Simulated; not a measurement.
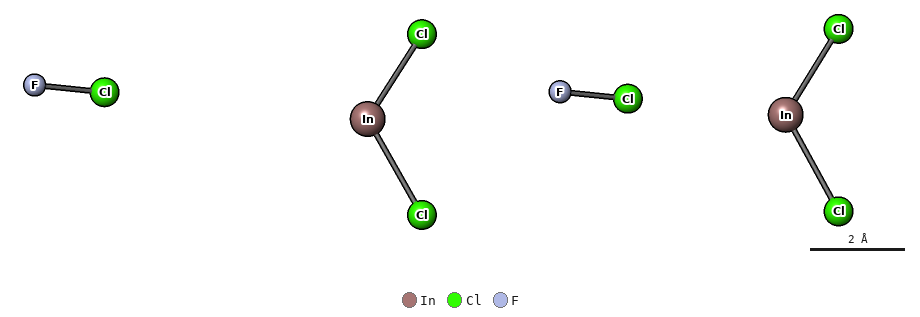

Two geometries of InCl$_{3}$F (multiplicity 2), drawn at one scale. One is the start of a relaxation, the other its converged end. Style: ball-and-stick. Shown at a tilt.

All numbers below come from UHF/def2-SVP. (collinear spin; force threshold 0.03 eV/Å; at most 50 steps)

### Which geometry has the lower energy?

The left one is the relaxed one. The run was meant to prepare an end point of a later path (reaction) calculation, from a guessed geometry; whether the relaxed structure still is that end point isn't judged here. Over 8 geometry steps the energy falls by 0.105 eV. Largest force component: 2 eV/Å at the start, 0.0059 eV/Å at the end. The atom that moves furthest after the best rigid fit is the F atom (1.51 Å). By element the largest moves are F 1.51 Å, Cl 1.46 Å, In 0.97 Å. Among the contacts that change: Cl–F 1.565 → 1.613 Å. Cost: 18 s on 2 threads of Arm Neoverse V2, on a shared host, peak memory 0.31 GiB.

Limits of the set-up: the start holds two separate molecules, 3.6 Å apart at their closest, whose relative position is a soft coordinate and is computed without a dispersion correction; Hartree-Fock leaves out electron correlation.
